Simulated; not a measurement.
**Cr$_{2}$NO$_{2}$: single-point calculation**

- system: Cr$_{2}$NO$_{2}$ (slab, 5 atoms in the cell)
- method: DFT PBE+D3(BJ), scalar-relativistic, plane waves, PAW, spin-polarised

It belongs to a series of runs on one base structure; here: clean surface. Figures and captions count atoms from 1; the log counts them from 0 in places.

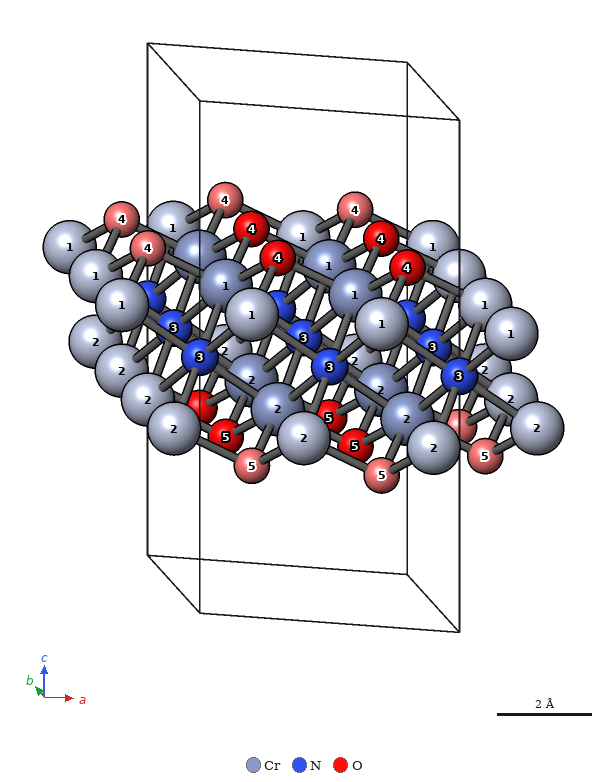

*The structure (ball-and-stick view of the 2 × 2 repeat of the cell, with the vacuum cut short, seen slightly off an axis; neighbours outside the cell are drawn fainter; atoms are numbered from 1 in the order of the input). An atom can appear more than once, as a periodic image.*

Near neighbours in the periodic cell (some may lie outside the picture): Cr has 3 N at 2.08 Å and 3 O at 1.91 Å; N has 6 Cr at 2.08 Å; O has 3 Cr at 1.91 Å.

Input file:
```yaml
crystal:
  lattice:
    - [2.9282121175, 0.0, 0.0]
    - [-1.4641060588, 2.5359060815, 0.0]
    - [0.0, 0.0, 24.1893497887]
  atoms:
    - { symbol: Cr, position: [0.3333333333, 0.6666666667, 0.5499572937], spin: 2.12 }
    - { symbol: Cr, position: [0.6666666667, 0.3333333333, 0.450042701], spin: -2.12 }
    - { symbol: "N", position: [0.0, 0.0, 0.49999996] }
    - { symbol: O, position: [0.6666666667, 0.3333333333, 0.5865949235] }
    - { symbol: O, position: [0.3333333333, 0.6666666667, 0.4134050765] }
basis:
  ecutwfc: 420.0
  fft_grid_basis: typed
kpoints:
  mp_grid: { grid: [27, 27, 1] }
hamiltonian:
  xc: pbe
  dispersion: d3bj
  pseudopotentials: { kind: paw }
scf:
  occupations: { method: gaussian, width: 0.05 }
output:
  forces: true
  eigenvalues: true
  populations: true
  band_densities:
    - { e_range: [-2.0, -1.0] }
    - { e_range: [-1.0, -0.5] }
    - { e_range: [-0.5, -0.25] }
    - { e_range: [-0.25, 0.0] }
    - { e_range: [0.0, 0.25] }
    - { e_range: [0.25, 0.5] }
    - { e_range: [0.5, 1.0] }
    - { e_range: [1.0, 1.5] }
  band_residual_tolerance: 1.0e-05
  write_potential: true
  elf: true
  write_density: true
  volumetric_format: npy
efield:
  axis: 3
  dipole_correction: true
  ramp_width: 0.04
magnetization:
  spin_polarized: true
checkpoint:
  read: start.run
  write: ck
  compress: false
  write_wavefunctions: false
  write_every: 100000
```

Launch command:
```bash
dft run input.yaml --threads 1 --pin off --max-ram 2211MiB --backend cpu --events-out ev --progress --plain --runs-dir out
```

What the program printed:
```
Engine: dft, aarch64-unknown-linux-gnu
Pseudopotentials: kind: paw
Pseudopotential: Cr, paw, valence charge 14, recommended cutoff 420 eV (normal), Cr.paw
Pseudopotential: N, paw, valence charge 5, recommended cutoff 420 eV (normal), N.paw
Pseudopotential: O, paw, valence charge 6, recommended cutoff 420 eV (normal), O.paw
Functional definition: PBE
  parameter kappa = 0.804
  parameter beta = 0.06672455060314922
  exchange = pbe_x(kappa = kappa, mu = beta*pi^2/3)
  correlation = pbe_c(beta = beta)
Crystal: 5 atoms, lattice volume = 179.622 Å³
Basis set: ecut = 420 eV, 3477 PW (Γ), exchange–correlation on 40×40×324 points (8 copies of the dense FFT grid, shifted against one another)
Bands: 30, of which v1, the nominal top of the filled ones, is band 23 counted from 1 (22 counted from 0)
Symmetry: 6 space group operations
k-points: 75 of 729 (time reversal used)
Non-local potential: Cr, projectors of the file, l = 0: 3, l = 1: 2, l = 2: 3, l = 3: 1
Non-local potential: N, projectors of the file, l = 0: 2, l = 1: 2, l = 2: 1
Non-local potential: O, projectors of the file, l = 0: 2, l = 1: 2, l = 2: 1
PAW form: soft (Blöchl's): semilocal exchange-correlation on the pseudo side does not see the compensation charge
PAW one-centre angular grid: Cr, 590 points (default); XC on 64 Gauss nodes
PAW one-centre angular grid: N, 110 points (default); XC on 64 Gauss nodes
PAW one-centre angular grid: O, 110 points (default); XC on 64 Gauss nodes
Initial density: read from a saved state, or passed on in memory by an earlier SCF of this step, an earlier step, the calling program or the single point that the run made first
Starting moments: Σ|m| = 4.24 μB on 2 of 5 sites; this step starts from the density that it was given
Initial wavefunctions: pseudopotential atomic-orbital guess
Functional: x = pbe(κ = 0.804, μ = 0.2195149727645171), c = pbe(β = 0.06672455060314922)
iter 1 solved again at ethr=7.04e-7 eV; its pass at ethr=3.10e-3 eV (dr2=3.17e-4 eV) is discarded
SCF iter   1: F=—  HF=-8276.543554 eV  |F-HF|=—  |Δ(HF+E_count)|=         —  Δρ=2.43e-4 (↑2.43e-4 ↓2.43e-4)  dr2=5.74e-5  dr2_m=4.77e-5  M=0.000 μB ∫|m|=4.933 μB  β_m=0.30  ethr=7.04e-7  p=0.000 e·Å  D=4.58e-7 V/Å  ΔV_dip=-0.00 eV  dr2_dipole=1.75e-9  V_vac-E_F(+/−)=6.37/6.37 eV  ⟨swp⟩=4.1  Hψ=38608  notcnv=0
efield: sawtooth ramp at fractional position 0.9800 (handed on by an earlier solve), width 0.0400; the density the first Hamiltonian is built on has a dipole p = 0.000 e·Å; the dipole correction subtracts the counter field D = 4.58e-7 V/Å, which shifts the + side's vacuum level by -0.00 eV against the − side's; the planar-averaged density in the ramp window peaks in size at 4.9e-6 e/Å³
preconditioner: auto → LDOS  [metal: Δε(μ)=0.007 eV  Ē_g=9.088 eV  σ=0.050 eV  W_gap=0.08  n_scr=16 (ndim 8)  ℏωp=14.9 eV  f_vac=0.720  D(μ)=4.64/eV (n_scr^D=16)]
spin=Collinear: LDOS preconditioning applied to the charge; magnetization (m = ρ↑ − ρ↓) channel mixes plain (no charge-response kernel on spin).
SCF iter   2: F=—  HF=-8276.543553 eV  |F-HF|=—  |Δ(HF+E_count)|=   1.01e-6  Δρ=1.70e-4 (↑1.70e-4 ↓1.70e-4)  dr2=2.41e-5  dr2_m=2.51e-5  M=0.000 μB ∫|m|=4.933 μB  β_m=0.62  ethr=1.28e-7  p=0.000 e·Å  D=2.03e-7 V/Å  ΔV_dip=-0.00 eV  dr2_dipole=1.54e-9  V_vac-E_F(+/−)=6.37/6.37 eV  ⟨swp⟩=1.0  Hψ=4503  notcnv=0
density mixer auto → msr1: a metal under ldos (density of states about μ 1.55 of a free-electron gas's, 16 screened modes)
SCF iter   3: F=—  HF=-8276.543579 eV  |F-HF|=—  |Δ(HF+E_count)|=   2.61e-5  Δρ=3.24e-5 (↑3.24e-5 ↓3.24e-5)  dr2=9.68e-7  dr2_m=1.19e-6  M=0.000 μB ∫|m|=4.932 μB  β_m=0.78  ethr=5.36e-8  p=-0.000 e·Å  D=-3.58e-7 V/Å  ΔV_dip=0.00 eV  dr2_dipole=2.39e-10  V_vac-E_F(+/−)=6.37/6.37 eV  ⟨swp⟩=2.3  Hψ=7985  notcnv=0
SCF iter   4: F=—  HF=-8276.543581 eV  |F-HF|=—  |Δ(HF+E_count)|=   2.32e-6  Δρ=5.26e-6 (↑5.07e-6 ↓5.26e-6)  dr2=1.42e-7  dr2_m=8.07e-9  M=-0.000 μB ∫|m|=4.932 μB  β_m=0.85  ethr=2.15e-9  p=-0.000 e·Å  D=-6.09e-7 V/Å  ΔV_dip=0.00 eV  dr2_dipole=3.43e-10  V_vac-E_F(+/−)=6.37/6.37 eV  ⟨swp⟩=2.4  Hψ=7960  notcnv=0
SCF iter   5: F=-8276.543581 eV  HF=-8276.543581 eV  |F-HF|=7.82e-8  |Δ(HF+E_count)|=   1.19e-7  Δρ=1.98e-6 (↑1.98e-6 ↓1.65e-6)  dr2=2.76e-8  dr2_m=1.15e-9  M=-0.000 μB ∫|m|=4.932 μB  ethr=2.22e-10  p=-0.000 e·Å  D=-3.92e-7 V/Å  ΔV_dip=0.00 eV  dr2_dipole=4.65e-10  V_vac-E_F(+/−)=6.37/6.37 eV  ⟨swp⟩=18.0  Hψ=39591  notcnv=0
SCF 1 converged in 5 iterations: F = -8276.543581 eV  dr2 = 2.76e-8
  greatest PAW one-centre occupation: 1.000 electrons in one spin orbital (limit 2), on the Cr atom at site 0 (counted from 0), in its partial waves of l = 0
WARN: The output density's exchange-correlation potential varies sharply where the density is thin. Do not read a vacuum level from v_tot or v_xc, or from such a field of the output density. On a cell that repeats whose density bears no net charge and no dipole along the vacuum's axis use v_es (v_loc + v_h of the components); under efield.dipole_correction with no amplitude use v_es + v_field, which holds any external_charges[].barrier, or the levels of the report's work_function block, which leave it out; under a non-zero efield.amplitude the vacuum is tilted and has no level; on a cell that repeats and bears such a dipole with no correction it is tilted too, and efield.dipole_correction with no amplitude gives each side of its ramp a level where efield: is served; in a cell that repeats whose density bears a net charge (total_charge, or a fill off its count) it is curved and has none; of a slab under crystal.periodic whose density bears no net charge use v_es, which has a level on each side, short of where the two are joined; of another it falls or rises all the way out and has none; of a slab beside external_charges read slab_vacuum_level instead, which it has where they leave it neutral. The grid or the basis barely resolves most such structure, and the values can differ between equally converged runs; as a rule a tighter scf.convergence.dr2_threshold does not remove it. Where the density itself ripples (under the LDA too) a higher basis.ecutwfc lessens it. The files hold the spikes' plane waves up to the density's cutoff. Files: v_tot_of_output_density and the like, and their columns of v_z.tsv (output.write_potential); v_xc_of_output_density and the like, and their columns of v_comp_z.tsv (output.write_potential_components). Measured: with its Gaussian average of σ = 0.25 Å subtracted twice, the exchange-correlation potential is over 0.1 eV at 5319 of the grid points where the equally averaged density (valence and model cores) is under 1e-3 e/Å³, and 0.771 eV at the most among them, at an averaged density of 3.0e-8 e/Å³. The input density's (outcome.potential() and, of a run that writes arrays, v_tot and v_xc) is over 0.1 eV, so measured, at 268 points of its own thin density, 0.324 eV at the most. See output.write_potential in the manual, Limitations
SCF converged after 5 iterations
Magnetization: -0.0000 μB (22.5000 up, 22.5000 down)
Absolute magnetization: 4.9320 μB (∫|ρ↑−ρ↓|, with the PAW one-centre terms)
Spin contamination: 2.3454 ħ² per cell (⟨S²⟩ above its minimum at these occupations)
Per-site moments (μB) at R_I (Å): [(1.930950207873772, 0.787385051493552), (-1.9309623192757683, 0.7873850269401124), (-1.6470862870837483e-6, 0.8572117097395123), (-0.018220793342853762, 0.787385051493552), (0.018217700801811437, 0.7873850269401124)]
Free energy (F): -8276.543581 eV
Harris-Foulkes:  -8276.543581 eV  (|F-HF|=7.82e-8)
Internal energy: -8276.537758 eV  (E = F + TS)
E sigma→0 (E₀):  -8276.540669 eV
Entropy (-TS):   -0.005823 eV (-1.165 meV/atom)
Fermi energy:    -1.296778 eV
Dipole field:    D = 0.000030 V/Å  (p = 0.000030 e·Å, saw-weighted, corrected)
Work function:   Φ+ = 6.3684 eV   Φ− = 6.3692 eV
Levels:          The Fermi level and band energies are counted from a zero that moves with the ramp; work functions are not
--- Per-component energies (eV) ---
  E_band       = -1060.599474
  E_kinetic    = 1161.667865
  E_local      = -64857.648265  (includes V_loc(G=0)·N_el)
  E_nonlocal   = 300.282436
  E_hartree    = 31759.624534
  E_xc         = -485.342720
  E_vxc        = -618.788465  (∫ρ·V_xc dr)
  E_paw        = -2832.249921  (= ΣΔE_a)
  E_vpaw       = -565.388444  (= ΣTr[D̂ρ^β])
  E_aug_tail   = 0.005838  (compensation charges beyond the density's cutoff)
  E_efield     = 0.000000  (sawtooth field / dipole correction)
  E_vefield    = 0.000000  (∫n·V_field dr)
  E_ewald      = 26677.994853
  E_disp       = -0.872377  (pairwise vdW)
  E_smearing   = -0.005823  (= −TS)
  E_closure    = -0.000000  (closes the sum)
  Σ components = -8276.543581   (vs F -8276.543581, Δ=0.00e0)
--- Forces (eV/Å), atoms counted from 1 ---
  atom   1  Cr    -0.00000000    -0.00000000    -0.00576040
  atom   2  Cr     0.00000000     0.00000000     0.00577043
  atom   3  N     -0.00000000     0.00000000     0.00000203
  atom   4  O      0.00000000     0.00000000    -0.00071613
  atom   5  O     -0.00000000    -0.00000000     0.00069237
  max |Σ_I F_I| component: 1.17e-5 eV/Å
--- Band table (eV; the first three rows and the last of 150) ---
  k-point 0 ↑: bands = ["-74.6189", "-72.1396", "-46.0013", "-45.8519", "-45.8519", "-43.5559", "-43.4311", "-43.4311", "-20.6232", "-20.3613", "-16.6744", "-8.0137", "-6.9909", "-6.9909", "-6.0399", "-6.0399", "-5.9393", "-3.3241", "-2.9706", "-2.9706", "-2.7702", "-2.7702", "-1.3721", "-0.1104", "-0.1104", "0.9297", "1.1454", "1.1454", "3.3351", "3.3351"]
  k-point 1 ↑: bands = ["-74.6186", "-72.1392", "-46.0008", "-45.8548", "-45.8525", "-43.5553", "-43.4344", "-43.4318", "-20.6102", "-20.3530", "-16.6718", "-8.0017", "-7.0082", "-6.9780", "-6.0801", "-6.0336", "-5.9077", "-3.2933", "-3.1912", "-3.1555", "-2.6436", "-2.6040", "-1.3497", "-0.1083", "-0.0972", "0.9086", "1.1493", "1.1497", "3.2827", "3.3237"]
  k-point 2 ↑: bands = ["-74.6176", "-72.1381", "-45.9993", "-45.8635", "-45.8544", "-43.5536", "-43.4443", "-43.4339", "-20.5721", "-20.3286", "-16.6634", "-7.9678", "-7.0533", "-6.9402", "-6.1852", "-6.0155", "-5.8204", "-3.5989", "-3.4188", "-3.1872", "-2.5322", "-2.3968", "-1.2914", "-0.1042", "-0.0565", "0.8546", "1.1592", "1.1641", "3.1376", "3.2911"]
  k-point 74 ↓: bands = ["-74.5909", "-72.1087", "-46.0116", "-45.9894", "-45.9581", "-43.6136", "-43.5855", "-43.5056", "-19.7225", "-19.7085", "-15.8418", "-7.6863", "-7.5031", "-7.2776", "-6.8688", "-6.0167", "-5.6069", "-5.5988", "-4.7547", "-4.5340", "-2.3264", "-2.0372", "-1.1628", "0.1029", "0.4436", "0.8476", "1.2388", "1.5597", "1.9106", "3.1411"]
--- Löwdin populations: 5 sites ---
  site symbol       q [e]    m [muB]
     0     Cr     12.8777     2.3376
     1     Cr     12.8777    -2.3376
     2      N      5.8593    -0.0000
     3      O      6.5866    -0.0161
     4      O      6.5866     0.0161
  spilling = 0.004713 (of n_electrons = 45.000000)
--- Band densities, each state counted as filled ---
  window                                       electrons  max residual (eV)  cut levels
  e_range: [-2, -1]                  0.872428 + 0.872428             7.0e-9           0
  e_range: [-1, -0.5]                1.089163 + 1.089163             7.1e-9           0
  e_range: [-0.5, -0.25]             0.238683 + 0.238683             6.9e-9           0
  e_range: [-0.25, 0]                0.486968 + 0.486968             1.1e-8           0
  e_range: [0, 0.25]                 0.480110 + 0.480110             3.0e-6           0
  e_range: [0.25, 0.5]               0.000000 + 0.000000                  -           0
  e_range: [0.5, 1]                  0.000000 + 0.000000                  -           0
  e_range: [1, 1.5]                  1.116598 + 1.116598             3.5e-6           0
```

File band_densities.tsv:
```
# window	n_electrons_up	n_electrons_dn	max_residual_ev	n_cut_levels
# fermi_ev = -1.296778
# range_zeros_ev = -1.296778 -1.296778
# range_zeros_ev: from where a range's energies are measured, in spin up and in spin down where the run solves two channels
e_range_-2_-1	0.872428	0.872428	7.018e-9	0
e_range_-1_-0.5	1.089163	1.089163	7.056e-9	0
e_range_-0.5_-0.25	0.238683	0.238683	6.867e-9	0
e_range_-0.25_0	0.486968	0.486968	1.056e-8	0
e_range_0_0.25	0.480110	0.480110	3.050e-6	0
e_range_0.25_0.5	0.000000	0.000000	-	0
e_range_0.5_1	0.000000	0.000000	-	0
e_range_1_1.5	1.116598	1.116598	3.505e-6	0
```

File populations.tsv:
```
# site	symbol	l	j	q_up	q_dn
# orbitals = lowdin
# n_electrons = 45.000000
# spilling = 0.004713
0	Cr	0_3S	-	0.994562	0.994657
0	Cr	0_4S	-	0.197796	0.175842
0	Cr	1_3P	-	2.994835	2.994878
0	Cr	2_3D	-	3.420413	1.104677
1	Cr	0_3S	-	0.994657	0.994562
1	Cr	0_4S	-	0.175841	0.197796
1	Cr	1_3P	-	2.994878	2.994835
1	Cr	2_3D	-	1.104678	3.420427
2	N	0_2S	-	0.783661	0.783661
2	N	1_2P	-	2.145996	2.145999
3	O	0_2S	-	0.889191	0.887821
3	O	1_2P	-	2.396065	2.413548
4	O	0_2S	-	0.887821	0.889191
4	O	1_2P	-	2.413549	2.396070
```

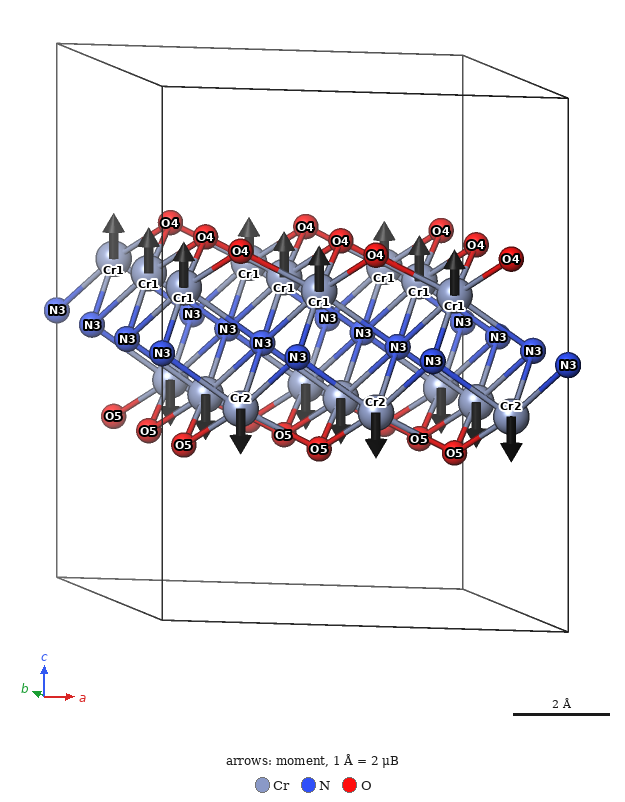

*Magnetic moments of the sites as black arrows (ball-and-stick view of the 3 × 3 repeat of the cell, with the vacuum cut short, seen slightly off an axis; atoms are numbered from 1 in the order of the input); small moments hardly show. The run is collinear, so the axis drawn is arbitrary.*

Site moments: Cr2 (−1.93 μB); Cr1 (1.93 μB). They are counted near the atoms and needn't add up to the moment of the cell.

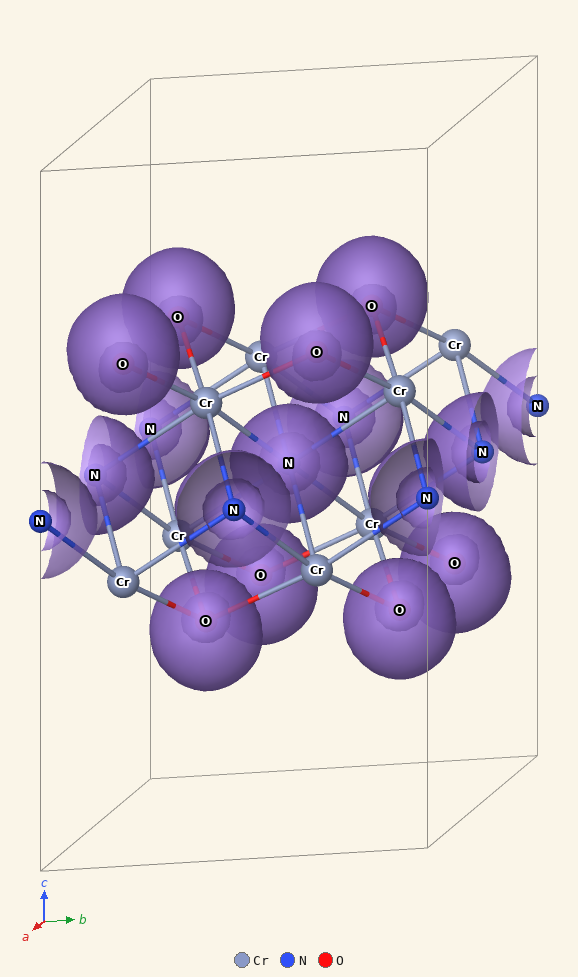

*Isosurface of the ELF at 0.7 (purple), seen slightly off an axis. Core shells and regions of very low density are left out. Sticks mark near contacts.*

Profiles from the grid: Cr–O (1.91 Å): the ELF is about 0.25 at the midpoint (no shared pair; the contact is polar). Cr–N (2.08 Å): the ELF is about 0.25 at the midpoint (a polar contact without a shared pair, in a metal). In a PAW calculation such maps are meaningful between the atoms, not at the nuclei.

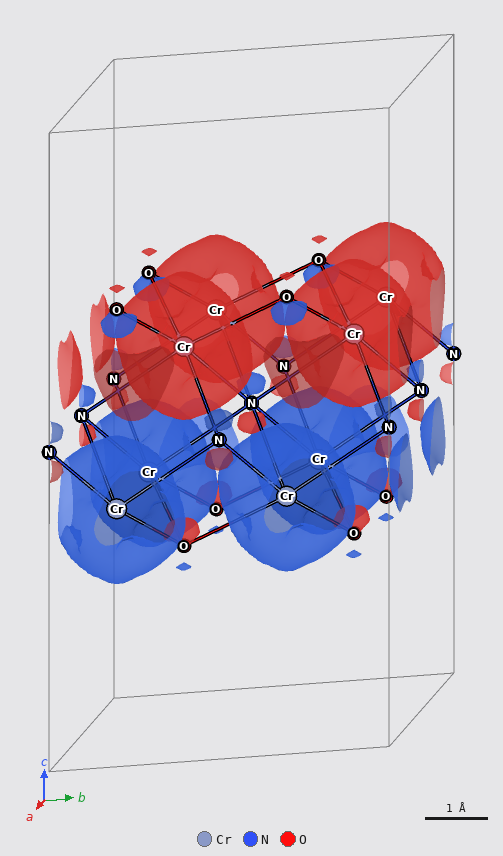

*Isosurfaces of the magnetisation density (up minus down) at +0.06 (red) and −0.06 e/Å³ (blue), seen slightly off an axis. Sticks mark near contacts.*

The cell of the calculation (5 atoms) carries 0.0 μB net.

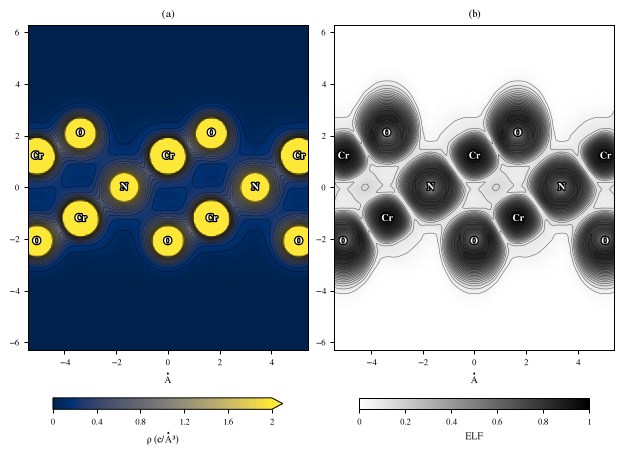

*(a) valence charge density (pseudo); (b) electron localisation function on the (110) plane of the calculation cell, a cut from vacuum to vacuum.*

Cr–O (1.91 Å): the density is about 0.73 e/Å³ at the midpoint; the ELF is about 0.25 at the midpoint (no shared pair; the contact is polar). Cr–N (2.08 Å): ρ at the midpoint is about 0.54 e/Å³; the ELF is about 0.25 at the midpoint; no shared pair; the contact is polar. The density dies away to nearly zero in the vacuum. The strong features right at Cr lie inside the PAW spheres (semicore, d or f shells) and say nothing about bonding.

Summary:

```csv
quantity,value
outcome,converged
electrons treated,45
free energy,−8276.5436 eV
"work function, top face",6.37 eV
"work function, bottom face",6.37 eV
Fermi energy,−1.297 eV
gap on the k-point mesh,none (metallic)
net moment of the cell,0.00 μB
integrated absolute moment,4.93 μB
work function (upper face),6.37 eV
largest force (length of the vector),0.006 eV/Å
hardware,"1 thread of Arm Neoverse N1, 98 GiB of memory available, shared host"
wall time,3.4 min
peak memory,0.8 GiB
```

Notes:

Warnings of the run: the state was not tested for a lower one; the exchange-correlation potential is rough where the density is thin.
